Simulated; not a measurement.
# Dielectric response of CdF2 (111) films, part 5 of 5

Aim: the electronic and static ε of fluorite CdF2 (111) from films of several thicknesses in a field.

Plane-wave DFT, PBE, built-in PAW (the session's first sound run).

So far. Step 27 (The bulk with HSE06): The gap is 5.22 eV. Step 28 (Band edges against the vacuum, levels HSE06): The program warns that the averaged potential varies by 0.42 eV in the slab's middle, which these edges carry as an error.

### 29. A changed input

This step: plane-wave DFT, PBE, built-in PAW.

System of this step: CdF2 (111), 2 units. The cell holds 6 atoms: 4 F and 2 Cd. Its edges and angles: a = 3.811 Å, b = 3.811 Å, c = 22.668 Å, α = 90.0°, β = 90.0°, γ = 120.0°. It derives from CdF2 (fluorite CdF2). Vacuum lies along c.

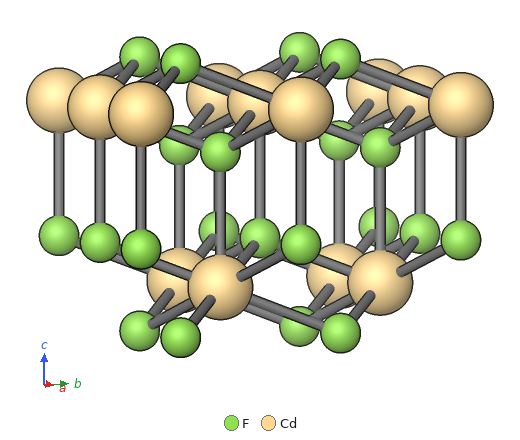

The cell of this step (fluorine green, cadmium orange). 2×2×1 cells are drawn. Some periodic images of atoms are drawn too.

A run with a changed input: it repeats the earlier run at 0.05 V/Å, 2 units with scf.eigensolver.kind to davidson, basis.precision to f64, scf.occupations.method from fixed to fermi_dirac and scf.occupations.width to 0.025.

input.yaml reads:

```yaml
crystal:
  lattice:
    - [3.8113055512, 2.9e-09, 0.0]
    - [-1.9056527781, 3.3006874275, 0.0]
    - [0.0, 0.0, 22.6678769264]
  atoms:
    - { symbol: F, position: [0.6666666667, 0.3333333333, 0.3914088584] }
    - { symbol: Cd, position: [0.3333333333, 0.6666666667, 0.4283771534] }
    - { symbol: F, position: [0.0, 0.0, 0.464475567] }
    - { symbol: F, position: [0.3333333333, 0.6666666667, 0.5355244285] }
    - { symbol: Cd, position: [0.0, 0.0, 0.5716228494] }
    - { symbol: F, position: [0.6666666667, 0.3333333333, 0.6085911432] }
kpoints:
  mp_grid: { grid: [12, 12, 1] }
hamiltonian:
  xc: pbe
scf:
  occupations: { method: fermi_dirac, width: 0.025 }
  convergence: { dr2_threshold: 1.0e-10 }
  eigensolver: { kind: davidson }
efield:
  axis: 3
  dipole_correction: true
  ramp_position: 0.97
  ramp_width: 0.06
  amplitude: 0.05
output:
  write_potential: true
  write_density: true
  volumetric_format: npy
basis:
  precision: f64
```

Launch:

```bash
> dft run input.yaml --threads 4 --pin off --max-ram 8192MiB --backend cpu --events-out ev --progress --plain --runs-dir out
```

Numbers of over 12 decimals in the logs are rounded to 6 here.

The log of the run:

```text
[...]
Crystal: 6 atoms, lattice volume = 285.160 Å³
Basis set: ecut = 420 eV, 5583 PW (Γ)
Bands: 41, of which v1, the nominal top of the filled ones, is band 34 counted from 1 (33 counted from 0)
Symmetry: 6 space group operations
k-points: 19 of 144 (time reversal used)
[...]
SCF iter  13: F=-19743.923320 eV  HF=-19743.923320 eV  |F-HF|=2.55e-11  |Δ(HF+E_count)|=  2.18e-11  Δρ=9.30e-8  dr2=1.94e-11  ethr=1.71e-12 (applied; sched 1.00e-12)  p=0.015 e·Å  D=9.41e-3 V/Å  ΔV_dip=-0.21 eV  dr2_dipole=1.75e-13  V_vac-E_F(+/−)=7.09/6.27 eV  ⟨swp⟩=2.0  Hψ=1425  notcnv=0
SCF 1 converged in 13 iterations: F = -19743.923320 eV  dr2 = 1.94e-11
[...]
SCF converged after 13 iterations
Free energy (F): -19743.923320 eV
[...]
Internal energy: -19743.923320 eV  (E = F + TS)
E sigma→0 (E₀):  -19743.923320 eV
Fermi energy:    -2.647327 eV
Dipole field:    D = 0.009412 V/Å  (p = 0.014832 e·Å, saw-weighted, corrected)
Work function:   not extracted (applied field tilts the vacuum); planar V_es + V_field profile in the machine report
[...]
--- Band table (eV; the first three rows and the last of 19) ---
  k-point 0: bands = [... 30 lower, -4.6006, -4.6006, -4.5350, -4.5350, -1.0488, 0.2684, 3.2100, 3.8398, ... 3 higher]
  k-point 1: bands = [... 30 lower, -4.6341, -4.5903, -4.5613, -4.5231, -0.8456, 0.3945, 3.3031, 3.9266, ... 3 higher]
  k-point 2: bands = [... 30 lower, -4.6856, -4.6022, -4.5642, -4.4865, -0.3067, 0.7501, 3.5756, 4.1790, ... 3 higher]
  k-point 18: bands = [... 30 lower, -4.5977, -4.5542, -4.5200, -4.4033, 2.7080, 2.7762, 6.0232, 6.0308, ... 3 higher]
```

It took 13 s on 4 threads of Arm Neoverse V1, shared host; peak memory 0.6 GiB; 52 s of CPU time.

This step gave:

| Quantity | Value |
| --- | --- |
| gap on the k-mesh | 3.266 eV |
| dipole along the normal | 0.01483 e·Å |

| quantity | this run | earlier run | difference |
| --- | --- | --- | --- |
| dipole along the normal (e·Å) | 0.01483 | 0.01483 | 6.2e-7 |
| gap on the k-mesh (eV) | 3.266 | 3.266 | -1.4e-6 |

Nothing in the table moves by 0.01 in its unit (for the dipole 0.5 % and 5e-5 e·Å). The run took 13 SCF cycles against 12.

### 30. Varying the input

Another changed input: it repeats the earlier run at 0.05 V/Å, 2 units with kpoints.mp_grid.grid from [12, 12, 1] to [15, 15, 1], scf.occupations.method from fixed to fermi_dirac and scf.occupations.width to 0.005.

Changes to input.yaml since step 29:

```diff
@@ -13,3 +13,3 @@
 kpoints:
-  mp_grid: { grid: [12, 12, 1] }
+  mp_grid: { grid: [15, 15, 1] }
 hamiltonian:
@@ -17,5 +17,4 @@
 scf:
-  occupations: { method: fermi_dirac, width: 0.025 }
+  occupations: { method: fermi_dirac, width: 0.005 }
   convergence: { dr2_threshold: 1.0e-10 }
-  eigensolver: { kind: davidson }
 efield:
@@ -30,3 +29 @@
   volumetric_format: npy
-basis:
-  precision: f64
```

The log of the run:

```text
[...]
Crystal: 6 atoms, lattice volume = 285.160 Å³
Basis set: ecut = 420 eV, 5583 PW (Γ)
Bands: 41, of which v1, the nominal top of the filled ones, is band 34 counted from 1 (33 counted from 0)
Symmetry: 6 space group operations
k-points: 27 of 225 (time reversal used)
[...]
SCF iter   1: F=—  HF=-19747.829946 eV  |F-HF|=—  |Δ(HF+E_count)|=         —  Δρ=6.57e-2  dr2=1.25e1  ethr=3.10e-3  p=0.021 e·Å  D=1.35e-2 V/Å  ΔV_dip=-0.31 eV  dr2_dipole=1.03e-4  V_vac-E_F(+/−)=8.09/7.36 eV  ⟨swp⟩=8.3  Hψ=4779  notcnv=0
[...]
SCF iter  13: F=-19743.923243 eV  HF=-19743.923243 eV  |F-HF|=5.46e-11  |Δ(HF+E_count)|=  5.82e-11  Δρ=1.32e-7  dr2=3.33e-11  ethr=1.00e-12  p=0.015 e·Å  D=9.41e-3 V/Å  ΔV_dip=-0.21 eV  dr2_dipole=1.83e-13  V_vac-E_F(+/−)=7.12/6.30 eV  ⟨swp⟩=1.1  Hψ=2910  notcnv=0
SCF 1 converged in 13 iterations: F = -19743.923243 eV  dr2 = 3.33e-11
[...]
SCF converged after 13 iterations
Free energy (F): -19743.923243 eV
[...]
Internal energy: -19743.923243 eV  (E = F + TS)
E sigma→0 (E₀):  -19743.923243 eV
Fermi energy:    -2.678520 eV
Dipole field:    D = 0.009411 V/Å  (p = 0.014831 e·Å, saw-weighted, corrected)
Work function:   not extracted (applied field tilts the vacuum); planar V_es + V_field profile in the machine report
[...]
--- Band table (eV; the first three rows and the last of 27) ---
  k-point 0: bands = [... 30 lower, -4.6006, -4.6006, -4.5350, -4.5350, -1.0488, 0.2684, 3.2100, 3.8398, ... 3 higher]
  k-point 1: bands = [... 30 lower, -4.6219, -4.5939, -4.5528, -4.5274, -0.9172, 0.3496, 3.2697, 3.8955, ... 3 higher]
  k-point 2: bands = [... 30 lower, -4.6795, -4.5880, -4.5760, -4.5040, -0.5538, 0.5835, 3.4461, 4.0594, ... 3 higher]
  k-point 26: bands = [... 30 lower, -4.5977, -4.5542, -4.5200, -4.4033, 2.7080, 2.7762, 6.0232, 6.0308, ... 3 higher]
```

The job ended after 12 s (4 threads; peak memory 0.72 GiB; 49 s of CPU time).

Numbers from this step:

| Item | Value |
| --- | --- |
| gap on the k-mesh | 3.269 eV |

```
                     quantity  this run  earlier run  difference
dipole along the normal (e·Å)   0.01483      0.01483     -5.7e-7
       gap on the k-mesh (eV)     3.269        3.266      0.0025
```

Nothing in the table moves by 0.01 in its unit (for the dipole 0.5 % and 5e-5 e·Å). The run took 13 SCF cycles against 12.

### 31. Outcome

| Item | Value |
| --- | --- |
| electronic ε from the thickness series | 2.84 |
| static ε from the thickness series | 11.4 |
| local electronic ε, middle of 5 units | 2.84 |
| ionisation energy, levels by PBE | 8.00 eV |
| electron affinity, levels by PBE | 4.91 eV |
| ionisation energy, levels by HSE06 | 9.57 eV |
| electron affinity, levels by HSE06 | 4.35 eV |

What this shows: The films give an electronic ε of 2.84 and a static ε of 11.4. The slope of the series and the field inside the thickest film give 2.84 and 2.84, in agreement. Ions raise ε from 2.84 to 11.4. HSE06 levels deepen the valence edge by 1.57 eV on the same PBE surface dipole. The alignment warns that the averaged potential still varies by 0.42 eV in the slab's middle, which the band edges carry as an error. The in-plane lattice constants are held at typed bulk values. Semilocal functionals tend to overestimate the electronic ε a little.

[Logs are printed without paths, hosts, clocks, repeated set-up lines and the standing remarks that a program may print on its own settings, such as how far it seeks lower states.]

[Hosts, paths, dates, database ids (printed as entryN), source tags and the programs' standing remarks are cut or masked in the printed files.]

[Maps of the electrostatic potential energy from the program leave out the sawtooth potential of an applied field or a dipole correction, so their vacuum need not be flat; planar profiles and work functions include it.]
